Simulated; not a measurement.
## Geometry relaxation, with input and output: CH5GaN

CH5GaN, multiplicity 2, computed with r2SCAN/def2-SVP, UKS.

Figures and captions count atoms from 1; the log counts them from 0 in places.

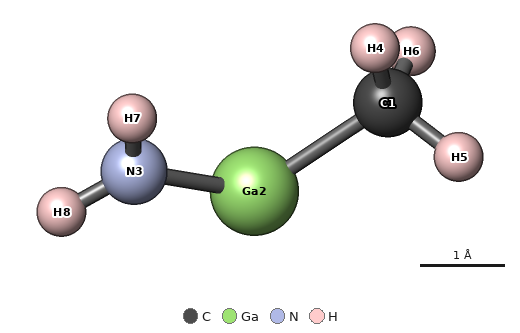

The starting structure (ball-and-stick view, seen at a tilt; atoms are numbered from 1 in the order of the input). Sticks mark near contacts.

### Results in brief

| quantity | value |
| --- | --- |
| outcome | converged |
| total energy | −2020.320138 hartree |
| basis functions | 85 |
| largest force | 0.010 eV/Å |
| ⟨S²⟩ | 0.754 |
| SCF solution under orbital rotations | stable |
| dipole moment | 1.05 D |
| hardware | 1 thread of Arm Neoverse V2, 112 GiB of memory available, shared host |
| wall time | 46 s |
| peak memory | 0.18 GiB |

### Input file
```yaml
basis:
  gaussian:
    orbitals: def2-SVP
crystal:
  periodic: [false, false, false]
  atoms:
    - {symbol: C, position_ang: [-0.496600, 1.795100, -0.383100]}
    - {symbol: Ga, position_ang: [-0.078800, -0.097900, -0.052000]}
    - {symbol: N, position_ang: [-1.206800, -1.333200, -0.779100]}
    - {symbol: H, position_ang: [-1.389900, 1.910300, -0.999000]}
    - {symbol: H, position_ang: [-0.659300, 2.323300, 0.559900]}
    - {symbol: H, position_ang: [0.336100, 2.290100, -0.889200]}
    - {symbol: H, position_ang: [-2.017200, -1.104900, -1.329400]}
    - {symbol: H, position_ang: [-1.098200, -2.328000, -0.677500]}
magnetization:
  spin_polarized: true
  initial_magnetization: 1
hamiltonian:
  xc: r2scan
relax: {}
```

Launch command:
```bash
dft run molecule.yaml --threads 1 --pin off --max-ram 3480MiB --events-out events.jsonl --progress --plain --runs-dir runs
```

### Output
```
The last accepted step is kept in runs//last_step.txt (removed where the run ends without a failure and the disk answers)
Functional definition: r2SCAN
  name "r2SCAN"
  parameter k0 = 0.174
  parameter k1 = 0.065
  parameter a1 = 4.9479
  exchange = r2scan_x(k0 = k0, k1 = k1, a1 = a1)
  correlation = r2scan_c
975 factors; their error is unknown
mean field evaluation 1: about -54961.8227 eV, gradient 5.6e1 eV
mean field evaluation 2: about -54912.7576 eV, gradient 9.7e1 eV
mean field evaluation 4: about -54975.3051 eV, gradient 8.7e0 eV
mean field evaluation 8: about -54975.7358 eV, gradient 5.8e-2 eV
mean field evaluation 16: about -54975.6944 eV, gradient 1.3e-4 eV
mean field -54975.69435131 eV, -2020.3195035467 hartree, gradient 7.0e-5 eV, S^2 0.754055; 0 other end points of the search recorded, 0 dependent functions left out
the calculation of the forces begins
reference -54975.69436423 eV, -2020.3195040215 hartree; 25, 24 occupied and 60, 61 virtual orbitals, 975 factors
relax step   1: F+E_penalty+E_count = -54975.69435131 eV  Δ(F+E_penalty+E_count) = +0.000e0 eV  max|allowed force component| = 4.295e-1 eV/Å  Δτ_max = 0.0000 Å  (32 SCF iters, accepted)
these checks for a lower state are left out or cut short: starts, cluster_reference, orbital_swaps, neighbouring_geometries, increment
975 factors; their error is unknown
mean field -54975.70932087 eV, -2020.3200536680 hartree, gradient 1.9e-5 eV, S^2 0.754187; 0 other end points of the search recorded, 0 dependent functions left out
the calculation of the forces begins
reference -54975.70933380 eV, -2020.3200541431 hartree; 25, 24 occupied and 60, 61 virtual orbitals, 975 factors
relax step   2: F+E_penalty+E_count = -54975.70932087 eV  Δ(F+E_penalty+E_count) = -1.497e-2 eV  max|allowed force component| = 1.599e-1 eV/Å  Δτ_max = 0.0159 Å  (36 SCF iters, accepted)
these checks for a lower state are left out or cut short: starts, cluster_reference, orbital_swaps, neighbouring_geometries, increment
975 factors; their error is unknown
mean field evaluation 32: about -54975.7115 eV, gradient 1.9e-5 eV
mean field -54975.71151278 eV, -2020.3201342189 hartree, gradient 1.9e-5 eV, S^2 0.754333; 0 other end points of the search recorded, 0 dependent functions left out
the calculation of the forces begins
reference -54975.71152570 eV, -2020.3201346939 hartree; 25, 24 occupied and 60, 61 virtual orbitals, 975 factors
relax step   3: F+E_penalty+E_count = -54975.71151278 eV  Δ(F+E_penalty+E_count) = -2.192e-3 eV  max|allowed force component| = 3.543e-2 eV/Å  Δτ_max = 0.0145 Å  (36 SCF iters, accepted)
these checks for a lower state are left out or cut short: starts, cluster_reference, orbital_swaps, neighbouring_geometries, increment
975 factors; their error is unknown
mean field -54975.71159153 eV, -2020.3201371129 hartree, gradient 1.4e-5 eV, S^2 0.754352; 0 other end points of the search recorded, 0 dependent functions left out
the calculation of the forces begins
reference -54975.71160445 eV, -2020.3201375877 hartree; 25, 24 occupied and 60, 61 virtual orbitals, 975 factors
relax step   4: F+E_penalty+E_count = -54975.71159153 eV  Δ(F+E_penalty+E_count) = -7.875e-5 eV  max|allowed force component| = 9.030e-3 eV/Å  Δτ_max = 0.0057 Å  (30 SCF iters, accepted)
```

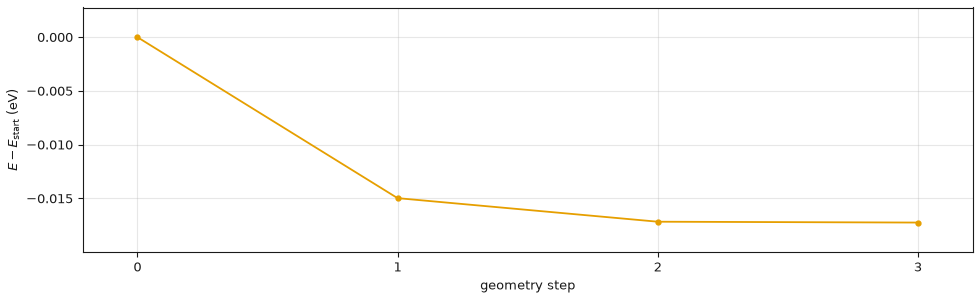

Progress of the relaxation, step by step (the first geometry is step 0 here and step 1 in the log).

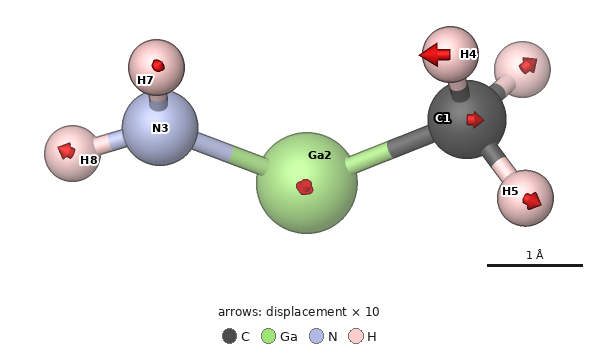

The starting structure with the displacements as red arrows, magnified 10 times (ball-and-stick view, seen at a tilt). The two geometries are laid on each other by the best rigid fit. The atom that moves furthest after the best rigid fit is H4 (0.034 Å). Largest moves by element: H 0.034 Å, Ga 0.019 Å, C 0.019 Å, N 0.004 Å. Among the contacts that change: C1–Ga2 1.967 → 1.996 Å, N3–H7 1.006 → 1.018 Å, C1–H4 1.091 → 1.103 Å, N3–H8 1.006 → 1.015 Å. Among the angles that change: Ga2–C1–H4 111.8° → 109.1°. The energy falls by 0.017 eV in 3 geometry steps. Largest force component: 0.43 eV/Å at the start, 0.009 eV/Å at the end. (Atoms are counted from 1 in the order of the input.)

```
975 factors; their error is unknown
mean field -54975.71159153 eV, -2020.3201371129 hartree, gradient 1.6e-5 eV, S^2 0.754352; 1 other end points of the search recorded, 0 dependent functions left out
the calculation of the forces begins
reference -54975.71160445 eV, -2020.3201375877 hartree; 25, 24 occupied and 60, 61 virtual orbitals, 975 factors
Total energy: -54975.71160445 eV, -2020.3201375877 hartree
Atom 0 at    -0.490783     1.812373    -0.379601 Å, force    -0.004667     0.004807    -0.001452 eV/Å
Atom 1 at    -0.066721    -0.108163    -0.041745 Å, force     0.003019     0.004573    -0.000047 eV/Å
Atom 2 at    -1.206148    -1.335383    -0.776435 Å, force     0.005760     0.000545     0.002320 eV/Å
Atom 3 at    -1.397689     1.877428    -1.003263 Å, force     0.006209    -0.000200     0.004417 eV/Å
Atom 4 at    -0.663355     2.340500     0.570609 Å, force     0.000418    -0.003747    -0.005305 eV/Å
Atom 5 at     0.344831     2.306048    -0.898749 Å, force    -0.004693    -0.004887     0.002578 eV/Å
Atom 6 at    -2.023283    -1.096661    -1.334016 Å, force     0.002984    -0.004631     0.001438 eV/Å
Atom 7 at    -1.107552    -2.341343    -0.686200 Å, force    -0.009030     0.003541    -0.003949 eV/Å
Dipole moment:    -0.178379    -0.042824    -0.119922 e Å
```

### Trajectory as extended XYZ (Å, eV, eV/Å), 4 frames, from step=1 to step=4
```
8
Properties=species:S:1:pos:R:3:forces:R:3 step=1 energy=-54975.69435
C    -0.4966    1.7951   -0.3831    0.0839   0.2112   0.0521
Ga   -0.0788   -0.0979   -0.0520    0.0867  -0.2484   0.0656
N    -1.2068   -1.3332   -0.7791    0.3580   0.2065   0.2351
H    -1.3899    1.9103   -0.9990   -0.3366  -0.0759  -0.2300
H    -0.6593    2.3233    0.5599   -0.0257   0.1048   0.2719
H     0.3361    2.2901   -0.8892    0.2456   0.0974  -0.1257
H    -2.0172   -1.1049   -1.3294   -0.4295   0.1097  -0.2917
H    -1.0982   -2.3280   -0.6775    0.0175  -0.4055   0.0226
8
Properties=species:S:1:pos:R:3:forces:R:3 step=2 energy=-54975.70932
C    -0.4918    1.8079   -0.3802   -0.0088   0.1599  -0.0094
Ga   -0.0782   -0.1012   -0.0508    0.0731  -0.1340   0.0524
N    -1.2080   -1.3386   -0.7782    0.0840   0.0680   0.0543
H    -1.3950    1.8960   -1.0019   -0.0725  -0.0214  -0.0492
H    -0.6585    2.3362    0.5692   -0.0101   0.0081   0.0589
H     0.3451    2.3025   -0.8932    0.0513   0.0058  -0.0309
H    -2.0242   -1.1074   -1.3348   -0.1040   0.0050  -0.0705
H    -1.1000   -2.3406   -0.6795   -0.0129  -0.0913  -0.0056
8
Properties=species:S:1:pos:R:3:forces:R:3 step=3 energy=-54975.71151
C    -0.4915    1.8117   -0.3798   -0.0092   0.0354  -0.0085
Ga   -0.0677   -0.1081   -0.0436    0.0027   0.0026   0.0035
N    -1.2060   -1.3363   -0.7775    0.0029  -0.0006   0.0022
H    -1.3991    1.8830   -1.0026    0.0177  -0.0119   0.0125
H    -0.6615    2.3395    0.5714    0.0016  -0.0095  -0.0095
H     0.3448    2.3054   -0.8985   -0.0086  -0.0084   0.0050
H    -2.0224   -1.0986   -1.3369    0.0085  -0.0128   0.0069
H    -1.1073   -2.3418   -0.6820   -0.0155   0.0051  -0.0120
8
Properties=species:S:1:pos:R:3:forces:R:3 step=4 energy=-54975.71159
C    -0.4908    1.8124   -0.3796   -0.0047   0.0048  -0.0015
Ga   -0.0667   -0.1082   -0.0417    0.0030   0.0046   0.0000
N    -1.2061   -1.3354   -0.7764    0.0058   0.0005   0.0023
H    -1.3977    1.8774   -1.0033    0.0062  -0.0002   0.0044
H    -0.6634    2.3405    0.5706    0.0004  -0.0037  -0.0053
H     0.3448    2.3060   -0.8987   -0.0047  -0.0049   0.0026
H    -2.0233   -1.0967   -1.3340    0.0030  -0.0046   0.0014
H    -1.1076   -2.3413   -0.6862   -0.0090   0.0035  -0.0039
```

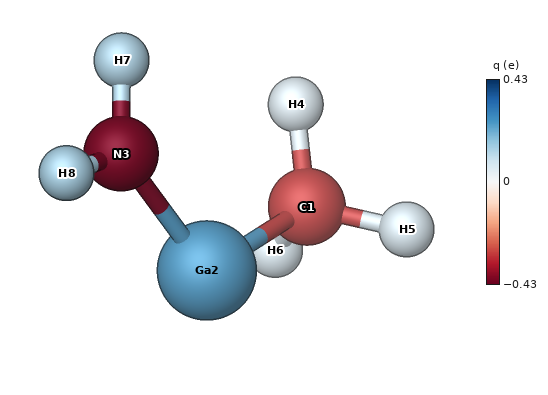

Mulliken charges, as the colour of each atom (ball-and-stick view, seen at a tilt; atoms are numbered from 1 in the order of the input). By element: C −0.30, Ga +0.25, N −0.41 and H +0.06 to +0.14 e.
